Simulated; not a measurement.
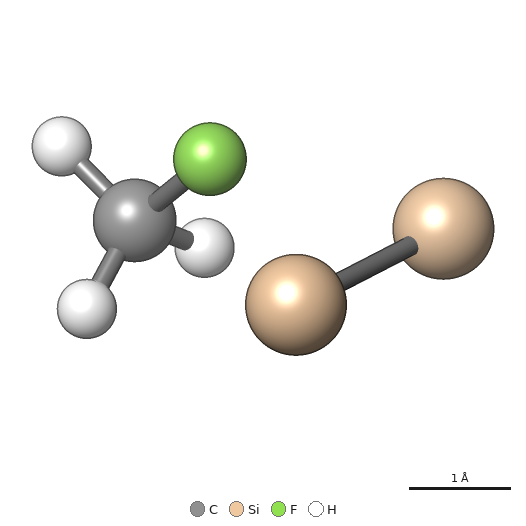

Simulated data, not a measurement (program: the program).

Rendered structure (ball-and-stick style). Every bond is drawn as one stick, whatever its order.

Which formula does it have?

CH3FSi2, 7 atoms: 1 carbon, 3 hydrogen, 1 fluorine and 2 silicon. Judged by distances it falls into 2 fragments: CH3F, Si2.

How many sets of symmetry-equivalent atoms are there?

5: 1 C, 2 Si, 1 F, 2 H, 1 H.

Count the bonded pairs by element.

3 C–H, 1 Si–Si, 1 C–F. Sticks follow a distance rule.

The PBE0-D4/def2-TZVP run behind this (7 atoms in its input) took 18 s on 2 threads of Intel Xeon Platinum 8375C. The host was shared, so the time is rough. The program was a development build.
